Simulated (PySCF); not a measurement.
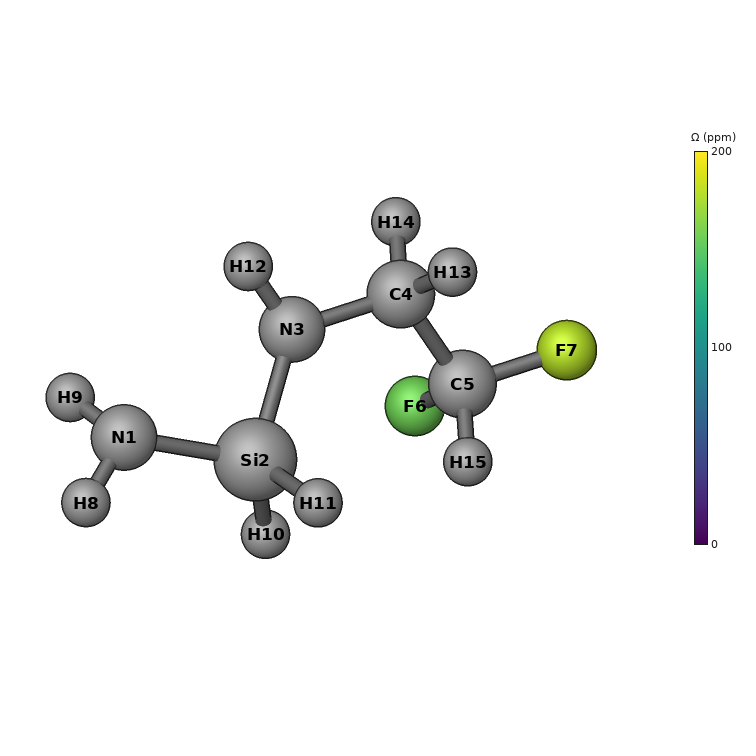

The F atoms are coloured by the span of their shielding tensor. Geometry: an end point of a reaction path computed with GFN2-xTB. Method: GIAO PBE0/pcSseg-1 NMR shielding, non-relativistic, gas phase (PySCF 2.14.0). Principal shieldings σ11 ≤ σ22 ≤ σ33, span Ω = σ33 − σ11, skew κ = 3(σiso − σ22)/Ω.

Which F atom has the most anisotropic shielding?

F7, with a span of 178 ppm.

Give the shielding tensors of the F atoms.

| atom | σ11 | σ22 | σ33 | σiso | Ω | κ |
| --- | --- | --- | --- | --- | --- | --- |
| F6 | 219.2 | 332.2 | 376.1 | 309.2 | 156.9 | −0.44 |
| F7 | 212.5 | 343.6 | 390.1 | 315.4 | 177.7 | −0.48 |

Shieldings and span in ppm.

Timing: the PBE0/pcSseg-1 NMR shielding run behind this (15 atoms in its input) took 14 s on one thread of Arm Neoverse V2, with a peak memory of 0.77 GiB. The host was shared with other jobs, which can slow a run.
